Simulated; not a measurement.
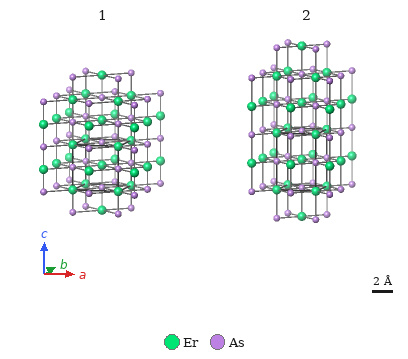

Two geometries of crystalline ErAs (a generated structure, set up in I4/mmm) (coarse preliminary run), drawn at one scale. One is the start of a relaxation, the other its converged end. The picture is a ball-and-stick view of the conventional cell (2 times the calculation's cell), repeated 1 × 1 × 2 with one cell outlined, seen slightly off an axis. Lengths and directions refer to the drawn axes.

Computed with DFT PBE, scalar-relativistic, plane waves, PAW; 4f electrons in the core of a trivalent norm-conserving potential. (plane-wave cutoff 770 eV; k-point mesh 6 × 6 × 6; occupations gaussian; smearing width 0.1 eV; no spin polarisation; cell and atoms relaxed; force threshold 0.04 eV/Å; at most 70 steps)

Which geometry has the lower energy?

Structure 2 is the relaxed one. After 7 accepted moves (9 points after the start) the energy has fallen by 3.595 eV per cell of the calculation. All forces vanish by symmetry, so only the cell relaxes. Pressure: 22.79 GPa at the start and 0.02 GPa at the end. The SCF was repeated twice at an unchanged geometry on a basis and grid sized afresh for the cell, which shifted the energy by 19.0 meV per cell of the calculation at most. No atom moves by more than 0.005 Å relative to the cell. Cell: a = b 4.753 → 4.077 Å (−14.2 %), c 4.568 → 5.760 Å (+26.1 %). Volume −7.2 %. Near-neighbour distances that change, for instance: As–Er 2.284 → 2.880 Å, As–Er 3.361 → 2.883 Å. The space group (tolerance 0.01 Å) goes from I4/mmm (No. 139) to Fm-3m (No. 225). The run took 65 s on 1 thread of Intel(R) Xeon(R) Processor @ 2.50GHz (Skylake/Cascade Lake), with other jobs on the host, peak memory 0.41 GiB.
